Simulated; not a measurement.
**A breaking trace: apex to apex contact, between Cu (111) faces with pyramids**

Wanted: the geometry, energy and conductance at each step of a pull.

Calculated with an electronic-structure code; DFT PBE, plane waves, PAW; relaxation of a junction, electrodes held but for their tips, in the first sound run; inputs show where later runs differ.

### 1. The starting structure

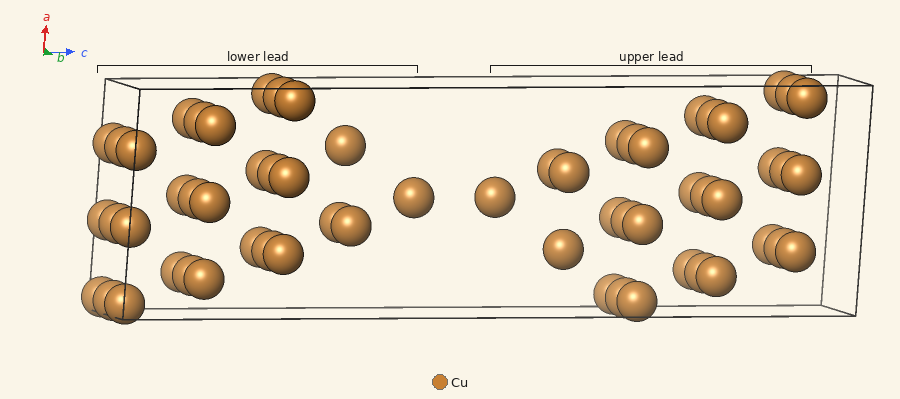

Start, viewed from the side, with the c axis across the page; copper orange.

The cell holds 62 atoms: 62 Cu. Its edges and angles: a = 7.700 Å, b = 7.700 Å, c = 20.879 Å, α = 90.0°, β = 90.0°, γ = 60.0°. Electrodes: Cu (111) 3x3 face with a four-atom pyramid; the apex atoms were set 2.310 Å apart. Regions: lower lead, 31 atoms (31 Cu); upper lead, 31 atoms (31 Cu). The structure is stacked along c, and the current runs across the ab planes.

### 2. Relaxing the junction, displacement 0 Å

The electrodes' tips relax, while 54 atoms stay at the lead's spacing, so that the ends still repeat as a lead.

File input.yaml:

```yaml
crystal:
  lattice:
    - [7.7003928471, 0.0, 0.0]
    - [3.8501964236, 6.6687358247, 0.0]
    - [0.0, 0.0, 20.8787417418]
  atoms:
    - { symbol: Cu, position: [0.722222222, 0.722222222, 0.0] }
    - { symbol: Cu, position: [0.722222222, 0.055555556, 0.0] }
    - { symbol: Cu, position: [0.722222222, 0.388888889, 0.0] }
    - { symbol: Cu, position: [0.055555556, 0.722222222, 0.0] }
    - { symbol: Cu, position: [0.055555556, 0.055555556, 0.0] }
    - { symbol: Cu, position: [0.055555556, 0.388888889, 0.0] }
    - { symbol: Cu, position: [0.388888889, 0.722222222, 0.0] }
    - { symbol: Cu, position: [0.388888889, 0.055555556, 0.0] }
    - { symbol: Cu, position: [0.388888889, 0.388888889, 0.0] }
    - { symbol: Cu, position: [0.833333333, 0.833333333, 0.100378725] }
    - { symbol: Cu, position: [0.833333333, 0.166666667, 0.100378725] }
    - { symbol: Cu, position: [0.833333333, 0.5, 0.100378725] }
    - { symbol: Cu, position: [0.166666667, 0.833333333, 0.100378725] }
    - { symbol: Cu, position: [0.166666667, 0.166666667, 0.100378725] }
    - { symbol: Cu, position: [0.166666667, 0.5, 0.100378725] }
    - { symbol: Cu, position: [0.5, 0.833333333, 0.100378725] }
    - { symbol: Cu, position: [0.5, 0.166666667, 0.100378725] }
    - { symbol: Cu, position: [0.5, 0.5, 0.100378725] }
    - { symbol: Cu, position: [0.944444444, 0.944444444, 0.20075745] }
    - { symbol: Cu, position: [0.944444444, 0.277777778, 0.20075745] }
    - { symbol: Cu, position: [0.944444444, 0.611111111, 0.20075745] }
    - { symbol: Cu, position: [0.277777778, 0.944444444, 0.20075745] }
    - { symbol: Cu, position: [0.277777778, 0.277777778, 0.20075745] }
    - { symbol: Cu, position: [0.277777778, 0.611111111, 0.20075745] }
    - { symbol: Cu, position: [0.611111111, 0.944444444, 0.20075745] }
    - { symbol: Cu, position: [0.611111111, 0.277777778, 0.20075745] }
    - { symbol: Cu, position: [0.611111111, 0.611111111, 0.20075745] }
    - { symbol: Cu, position: [0.388888889, 0.388888889, 0.301136175] }
    - { symbol: Cu, position: [0.722222222, 0.388888889, 0.301136175] }
    - { symbol: Cu, position: [0.388888889, 0.722222222, 0.301136175] }
    - { symbol: Cu, position: [0.5, 0.5, 0.39448839] }
    - { symbol: Cu, position: [0.5, 0.5, 0.505132885] }
    - { symbol: Cu, position: [0.611111111, 0.611111111, 0.5984851] }
    - { symbol: Cu, position: [0.277777778, 0.611111111, 0.5984851] }
    - { symbol: Cu, position: [0.611111111, 0.277777778, 0.5984851] }
    - { symbol: Cu, position: [0.388888889, 0.388888889, 0.698863825] }
    - { symbol: Cu, position: [0.388888889, 0.722222222, 0.698863825] }
    - { symbol: Cu, position: [0.388888889, 0.055555556, 0.698863825] }
    - { symbol: Cu, position: [0.722222222, 0.388888889, 0.698863825] }
    - { symbol: Cu, position: [0.722222222, 0.722222222, 0.698863825] }
    - { symbol: Cu, position: [0.722222222, 0.055555556, 0.698863825] }
    - { symbol: Cu, position: [0.055555556, 0.388888889, 0.698863825] }
    - { symbol: Cu, position: [0.055555556, 0.722222222, 0.698863825] }
    - { symbol: Cu, position: [0.055555556, 0.055555556, 0.698863825] }
    - { symbol: Cu, position: [0.5, 0.5, 0.79924255] }
    - { symbol: Cu, position: [0.5, 0.833333333, 0.79924255] }
    - { symbol: Cu, position: [0.5, 0.166666667, 0.79924255] }
    - { symbol: Cu, position: [0.833333333, 0.5, 0.79924255] }
    - { symbol: Cu, position: [0.833333333, 0.833333333, 0.79924255] }
    - { symbol: Cu, position: [0.833333333, 0.166666667, 0.79924255] }
    - { symbol: Cu, position: [0.166666667, 0.5, 0.79924255] }
    - { symbol: Cu, position: [0.166666667, 0.833333333, 0.79924255] }
    - { symbol: Cu, position: [0.166666667, 0.166666667, 0.79924255] }
    - { symbol: Cu, position: [0.611111111, 0.611111111, 0.899621275] }
    - { symbol: Cu, position: [0.611111111, 0.944444444, 0.899621275] }
    - { symbol: Cu, position: [0.611111111, 0.277777778, 0.899621275] }
    - { symbol: Cu, position: [0.944444444, 0.611111111, 0.899621275] }
    - { symbol: Cu, position: [0.944444444, 0.944444444, 0.899621275] }
    - { symbol: Cu, position: [0.944444444, 0.277777778, 0.899621275] }
    - { symbol: Cu, position: [0.277777778, 0.611111111, 0.899621275] }
    - { symbol: Cu, position: [0.277777778, 0.944444444, 0.899621275] }
    - { symbol: Cu, position: [0.277777778, 0.277777778, 0.899621275] }
kpoints:
  mp_grid: { grid: [2, 2, 1] }
scf:
  occupations: { method: fermi_dirac, width: 0.1 }
hamiltonian:
  xc: pbe
relax:
  constraints:
    - { sites: [0, 1, 2, 3, 4, 5, 6, 7, 8, 9, 10, 11, 12, 13, 14, 15, 16, 17, 18, 19, 20, 21, 22, 23, 24, 25, 26, 35, 36, 37, 38, 39, 40, 41, 42, 43, 44, 45, 46, 47, 48, 49, 50, 51, 52, 53, 54, 55, 56, 57, 58, 59, 60, 61] }
  f_tol: 0.05
  max_steps: 45
```

Command:

```bash
dft run input.yaml --threads 16 --pin off --max-ram 61440MiB --backend cuda --events-out ev --progress --plain --runs-dir out --max-vram 78GiB
```

Numbers of over 12 decimals in the logs are rounded to 6 here.

The program printed:

```text
Engine: dft, aarch64-unknown-linux-gnu
Pseudopotentials: kind: paw
Pseudopotential: Cu, paw, valence charge 19, recommended cutoff 420 eV (normal), Cu.paw
Functional definition: PBE
  parameter kappa = 0.804
  parameter beta = 0.066725
  exchange = pbe_x(kappa = kappa, mu = beta*pi^2/3)
  correlation = pbe_c(beta = beta)
[...]
Crystal: 62 atoms, lattice volume = 1072.163 Å³
Basis set: ecut = 420 eV, 20955 PW (Γ), exchange–correlation on 108×108×288 points (8 copies of the dense FFT grid, shifted against one another)
Bands: 707, of which v1, the nominal top of the filled ones, is band 589 counted from 1 (588 counted from 0)
Symmetry: 12 space group operations
Space group: P-3m1 (ITA 164), of the structure as read, at distance tolerance 1.0e-4 Å
k-points: 2 of 4
Non-local potential: Cu, projectors of the file, l = 0: 3, l = 1: 2, l = 2: 3, l = 3: 1
PAW form: soft (Blöchl's): semilocal exchange-correlation on the pseudo side does not see the compensation charge
PAW one-centre angular grid: Cu, 590 points (default); XC on 64 Gauss nodes
Initial density: superposition of atomic densities (neutral atoms: chi_scale 0, normalization atom), corrected by the library's trained network
Initial wavefunctions: pseudopotential atomic-orbital guess
[...]
Functional: x = pbe(κ = 0.804, μ = 0.219515), c = pbe(β = 0.066725)
SCF iter   1: F=—  HF=-410746.224169 eV  |F-HF|=—  |Δ(HF+E_count)|=         —  Δρ=3.45e-3  dr2=3.58e-1  ethr=1.77e-3  ⟨swp⟩=5.5  Hψ=5079  notcnv=0  defer=125
preconditioner: auto → LDOS  [metal: Δε(μ)=0.054 eV  Ē_g=8.834 eV  σ=0.100 eV  W_gap=0.13  n_scr=396 (ndim 8)  ℏωp=29.6 eV  f_vac=0.275  D(μ)=30.42/eV (n_scr^D=212)  β→1.0]
SCF iter   2: F=—  HF=-410746.257984 eV  |F-HF|=—  |Δ(HF+E_count)|=   3.38e-2  Δρ=6.29e-3  dr2=2.89e-1  ethr=3.04e-5  ⟨swp⟩=2.0  Hψ=2756  notcnv=0  defer=173
[...]
SCF iter   7: F=-410746.212964 eV  HF=-410746.213009 eV  |F-HF|=4.46e-5  |Δ(HF+E_count)|=   2.93e-5  Δρ=8.41e-5  dr2=5.08e-5  ethr=5.31e-9  ⟨swp⟩=4.0  Hψ=6157  notcnv=0
SCF 1 converged in 7 iterations: F = -410746.212964 eV  dr2 = 5.08e-5
  greatest PAW one-centre occupation: 1.000 electrons in one spin orbital (limit 2), on the Cu atom at site 34 (counted from 0), in its partial waves of l = 0
relax step   1: F+E_penalty+E_count = -410746.21296405 eV  Δ(F+E_penalty+E_count) = +0.000e0 eV  max|allowed force component| = 5.455e-1 eV/Å  Δτ_max = 0.0000 Å  (7 SCF iters, dr2 threshold 6.25e-5 eV, accepted)
[...]
iter 1 solved again at ethr=7.38e-6 eV; its pass at ethr=3.10e-3 eV (dr2=8.70e-2 eV) is discarded
SCF iter   1: F=—  HF=-410746.413818 eV  |F-HF|=—  |Δ(HF+E_count)|=         —  Δρ=3.57e-3  dr2=8.37e-2  ethr=7.38e-6  ⟨swp⟩=3.0  Hψ=4485  notcnv=0  defer=172
preconditioner: auto → LDOS  [metal: Δε(μ)=0.054 eV  Ē_g=8.865 eV  σ=0.100 eV  W_gap=0.13  n_scr=396 (ndim 8)  ℏωp=29.6 eV  f_vac=0.276  D(μ)=30.76/eV (n_scr^D=212)  β→1.0]
SCF iter   2: F=—  HF=-410746.444958 eV  |F-HF|=—  |Δ(HF+E_count)|=   3.11e-2  Δρ=5.82e-3  dr2=2.09e-1  ethr=7.11e-6  ⟨swp⟩=2.0  Hψ=2367  notcnv=0  defer=172  recentre
[...]
SCF iter   7: F=-410746.404190 eV  HF=-410746.404195 eV  |F-HF|=4.78e-6  |Δ(HF+E_count)|=   2.06e-6  Δρ=3.00e-5  dr2=8.02e-6  ethr=1.58e-9  ⟨swp⟩=5.0  Hψ=4650  notcnv=0
SCF 2 converged in 7 iterations: F = -410746.404190 eV  dr2 = 8.02e-6
relax step   2: F+E_penalty+E_count = -410746.40419009 eV  Δ(F+E_penalty+E_count) = -1.912e-1 eV  max|allowed force component| = 3.154e-1 eV/Å  Δτ_max = 0.0573 Å  (7 SCF iters, dr2 threshold 1.86e-5 eV, accepted)
[...]
SCF iter   1: F=—  HF=-410746.508736 eV  |F-HF|=—  |Δ(HF+E_count)|=         —  Δρ=4.63e-3  dr2=1.48e-1  ethr=1.11e-4  ⟨swp⟩=5.0  Hψ=3238  notcnv=0  defer=172
[...]
SCF iter   8: F=-410746.483929 eV  HF=-410746.483933 eV  |F-HF|=3.77e-6  |Δ(HF+E_count)|=   1.05e-7  Δρ=2.35e-5  dr2=6.02e-6  ethr=5.28e-10  ⟨swp⟩=3.0  Hψ=5810  notcnv=0
SCF 3 converged in 8 iterations: F = -410746.483929 eV  dr2 = 6.02e-6
  greatest PAW one-centre occupation: 1.000 electrons in one spin orbital (limit 2), on the Cu atom at site 27 (counted from 0), in its partial waves of l = 0
relax step   3: F+E_penalty+E_count = -410746.48392875 eV  Δ(F+E_penalty+E_count) = -7.974e-2 eV  max|allowed force component| = 5.247e-2 eV/Å  Δτ_max = 0.0712 Å  (8 SCF iters, dr2 threshold 6.22e-6 eV, accepted)
[...]
SCF 4 converged in 7 iterations: F = -410746.485298 eV  dr2 = 8.02e-8
relax step   4: F+E_penalty+E_count = -410746.48529802 eV  Δ(F+E_penalty+E_count) = -1.369e-3 eV  max|allowed force component| = 1.785e-2 eV/Å  Δτ_max = 0.0077 Å  (7 SCF iters, accepted)
SCF converged after 7 iterations
[...]
- { symbol: Cu, position: [0.722222, 0.388889, 0.0] }
    - { symbol: Cu, position: [0.055556, 0.722222, 0.0] }
    - { symbol: Cu, position: [0.055556, 0.055556, 0.0] }
    - { symbol: Cu, position: [0.055556, 0.388889, 0.0] }
    - { symbol: Cu, position: [0.388889, 0.722222, 0.0] }
    - { symbol: Cu, position: [0.388889, 0.055556, 0.0] }
    - { symbol: Cu, position: [0.388889, 0.388889, 0.0] }
    - { symbol: Cu, position: [0.833333, 0.833333, 0.100379] }
    - { symbol: Cu, position: [0.833333, 0.166667, 0.100379] }
    - { symbol: Cu, position: [0.833333333, 0.500000, 0.100379] }
    - { symbol: Cu, position: [0.166667, 0.833333, 0.100379] }
    - { symbol: Cu, position: [0.166667, 0.166667, 0.100379] }
    - { symbol: Cu, position: [0.166667, 0.500000, 0.100379] }
    - { symbol: Cu, position: [0.500000, 0.833333, 0.100379] }
    - { symbol: Cu, position: [0.5, 0.166667, 0.100379] }
    - { symbol: Cu, position: [0.5, 0.500000, 0.100379] }
    - { symbol: Cu, position: [0.944444, 0.944444, 0.200757] }
    - { symbol: Cu, position: [0.944444444, 0.277778, 0.200757] }
    - { symbol: Cu, position: [0.944444, 0.611111, 0.200757] }
    - { symbol: Cu, position: [0.277778, 0.944444, 0.200757] }
    - { symbol: Cu, position: [0.277778, 0.277778, 0.200757] }
    - { symbol: Cu, position: [0.277778, 0.611111, 0.200757] }
    - { symbol: Cu, position: [0.611111, 0.944444, 0.200757] }
    - { symbol: Cu, position: [0.611111111, 0.277778, 0.200757] }
    - { symbol: Cu, position: [0.611111, 0.611111, 0.200757] }
    - { symbol: Cu, position: [0.392271, 0.392271, 0.295752] }
    - { symbol: Cu, position: [0.715458, 0.392271, 0.295752] }
    - { symbol: Cu, position: [0.392271, 0.715458, 0.295752] }
    - { symbol: Cu, position: [0.5, 0.500000, 0.391671] }
    - { symbol: Cu, position: [0.5, 0.500000, 0.507951] }
    - { symbol: Cu, position: [0.607729, 0.607729, 0.603869] }
    - { symbol: Cu, position: [0.284542, 0.607729, 0.603869] }
    - { symbol: Cu, position: [0.607729, 0.284542, 0.603869] }
    - { symbol: Cu, position: [0.388889, 0.388889, 0.698863825] }
    - { symbol: Cu, position: [0.388889, 0.722222, 0.698863825] }
    - { symbol: Cu, position: [0.388889, 0.055556, 0.698863825] }
    - { symbol: Cu, position: [0.722222, 0.388889, 0.698863825] }
    - { symbol: Cu, position: [0.722222, 0.722222, 0.698863825] }
    - { symbol: Cu, position: [0.722222, 0.055556, 0.698863825] }
    - { symbol: Cu, position: [0.055556, 0.388889, 0.698863825] }
[...]
- { symbol: Cu, position: [0.166667, 0.500000, 0.799243] }
    - { symbol: Cu, position: [0.166667, 0.833333, 0.799243] }
    - { symbol: Cu, position: [0.166667, 0.166667, 0.799243] }
    - { symbol: Cu, position: [0.611111, 0.611111, 0.899621] }
    - { symbol: Cu, position: [0.611111, 0.944444, 0.899621] }
    - { symbol: Cu, position: [0.611111111, 0.277778, 0.899621] }
    - { symbol: Cu, position: [0.944444, 0.611111, 0.899621] }
    - { symbol: Cu, position: [0.944444, 0.944444, 0.899621] }
    - { symbol: Cu, position: [0.944444444, 0.277778, 0.899621] }
    - { symbol: Cu, position: [0.277778, 0.611111, 0.899621] }
    - { symbol: Cu, position: [0.277778, 0.944444, 0.899621] }
    - { symbol: Cu, position: [0.277778, 0.277778, 0.899621] }
```

Run time: 3.4 s. Hardware: 1 × NVIDIA GB200 with 16 threads of Arm Neoverse V2, shared host; peak memory 1.6 GiB.

Step by step:

```csv
step,energy less that of the first step (eV),largest force component (eV/Å)
1,0.0000,0.5455
2,-0.1912,0.3154
3,-0.2710,0.0525
4,-0.2723,0.0178
```

Forces are held to the 12 operations that the run works with; a distortion that breaks them can't arise in this run.

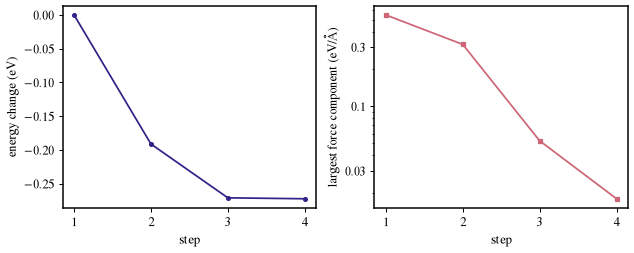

Energy and largest force along the relaxation.

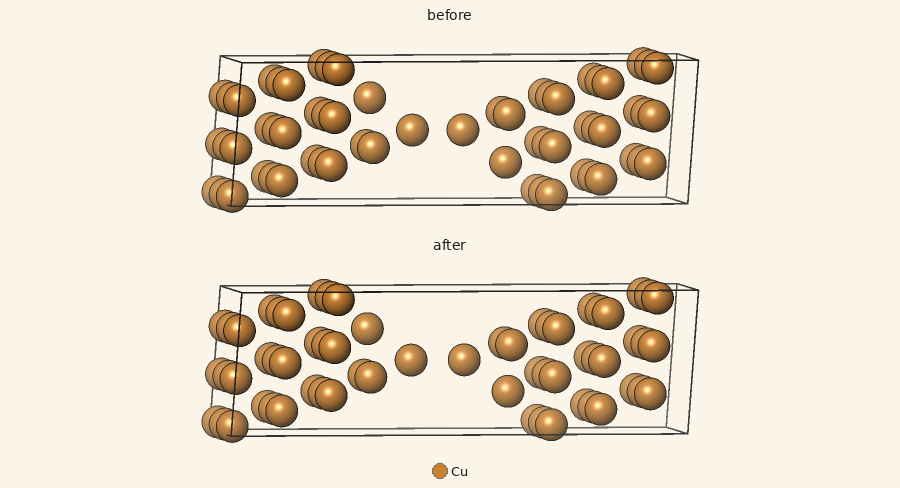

Before and after, at one scale.

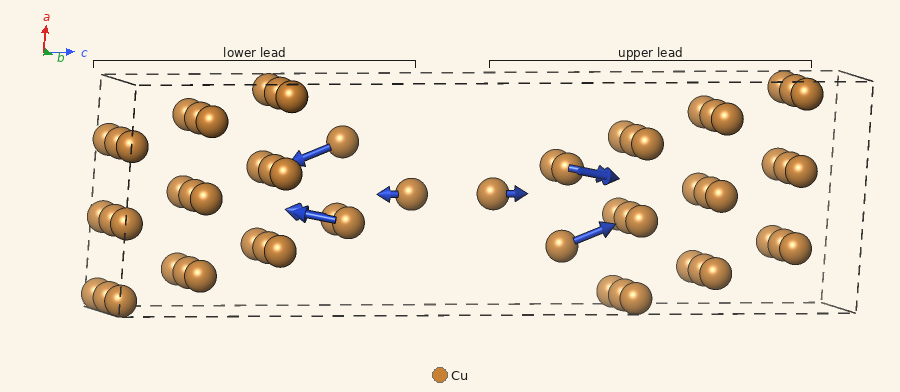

Displacements in the relaxation, exaggerated; the longest in the cell stands for 0.12 Å.

The atoms that moved most (Å):

```csv
atom,dx,dy,dz,length
Cu30,0.000,-0.045,-0.112,0.121
Cu29,-0.039,0.023,-0.112,0.121
Cu28,0.039,0.023,-0.112,0.121
Cu35,0.000,0.045,0.112,0.121
Cu33,-0.039,-0.023,0.112,0.121
Cu34,0.039,-0.023,0.112,0.121
Cu31,0.000,0.000,-0.059,0.059
Cu32,0.000,0.000,0.059,0.059
```

This step gave:

- energy at zero smearing: -410745.9960 eV

The largest force component on a free atom ends at 0.018 eV/Å, under the limit of 0.05. The apex atoms end 2.43 Å apart.

(Part 1 of 7 ends here.)

[Logs are printed without paths, hosts, clocks, repeated set-up lines and the standing remarks that a program may print on its own settings, such as how far it seeks lower states.]

[Hosts, paths, dates, database ids (printed as entryN), source tags and the programs' standing remarks are cut or masked in the printed files.]
